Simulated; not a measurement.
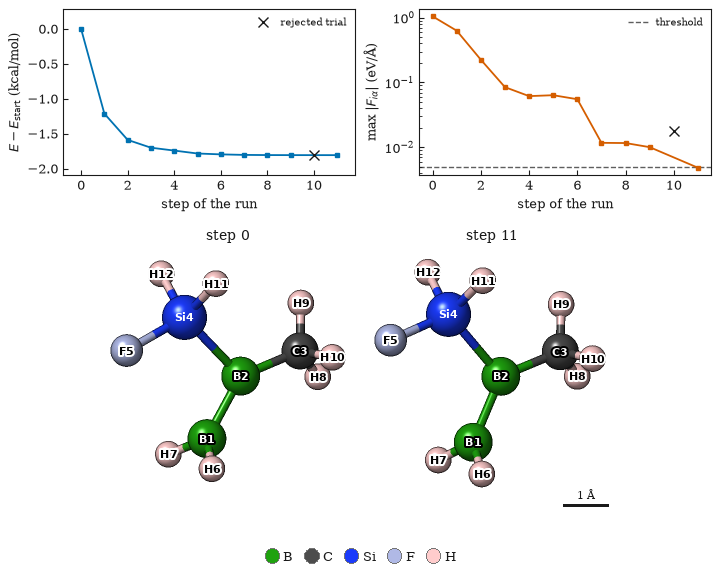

First and last geometry of a relaxation of CH₇B₂FSi, with the history of the run. Style: ball-and-stick. Shown at a tilt.

The start comes from PBE-D4/def2-SVP.

Level of theory: RKS PBE0-D4/def2-TZVP. Settings: force threshold 0.005 eV/Å; at most 150 steps.

Question: Did the run converge, and what did it change?

Answer: It converged. Over 10 accepted moves (11 points after the start) the energy falls by 1.81 kcal/mol. Largest force component: 1 eV/Å at the start, 0.0048 eV/Å at the end. The line search rejected the trial step at point 10 of the run, counted from 0. F5 moves most after the best rigid fit: 0.24 Å. Largest moves by element: F 0.24 Å, H 0.21 Å, B 0.11 Å, C 0.10 Å, Si 0.07 Å. Among the contacts that change: Si4–F5 1.654 → 1.609 Å, B1–H6 1.222 → 1.201 Å, B2–Si4 2.047 → 2.027 Å, Si4–H11 1.508 → 1.490 Å. Among the angles between lasting bonds that change: B1–B2–Si4 102.8° → 112.8°, B1–B2–C3 139.9° → 132.9°, C3–B2–Si4 117.3° → 114.3°.

The PBE0-D4/def2-TZVP relaxation behind this (12 atoms in its input) took 37 s of wall time on 4 threads of Arm Neoverse V1. Command: `dft run in.yaml --threads 4 --pin off --events-out ev --progress --plain --max-ram 10444MiB`. The host was shared with other jobs. The program was a development build.
